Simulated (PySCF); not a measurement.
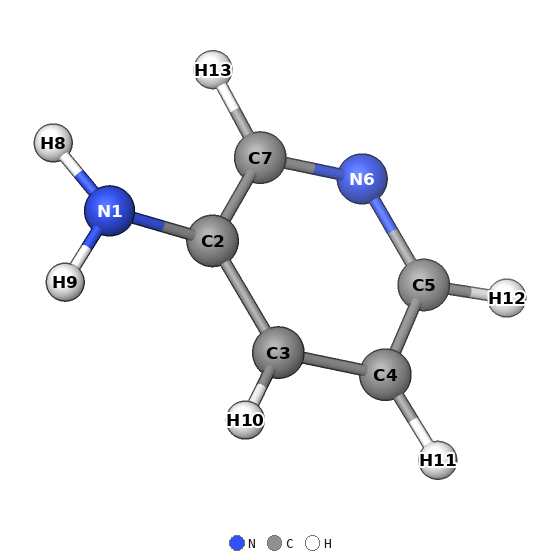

Computed geometry: GFN2-xTB optimisation. No frequency run is at hand to confirm it as a minimum. Electric field gradients from the ground-state density, PBE0/pcSseg-1 (PySCF 2.14.0), non-relativistic apart from any core potentials.

Give the largest field-gradient component, the quadrupole coupling constant and the asymmetry for 14N at N1 (Q = 20.44 mb), 14N at N6 (Q = 20.44 mb), 2H at H8 (Q = 2.86 mb), 2H at H9 (Q = 2.86 mb), 2H at H10 (Q = 2.86 mb), 2H at H11 (Q = 2.86 mb).

| atom | V_zz (a.u.) | e²qQ/h (MHz) | η |
| --- | --- | --- | --- |
| N1 | −1.140 | −5.47 | 0.09 |
| N6 | −1.161 | −5.58 | 0.43 |
| H8 | 0.415 | 0.279 | 0.20 |
| H9 | 0.415 | 0.279 | 0.20 |
| H10 | 0.326 | 0.219 | 0.09 |
| H11 | 0.329 | 0.221 | 0.06 |

The PBE0/pcSseg-1 NMR shielding run behind this (13 atoms in its input) took 15 s on one thread (processor not recorded).
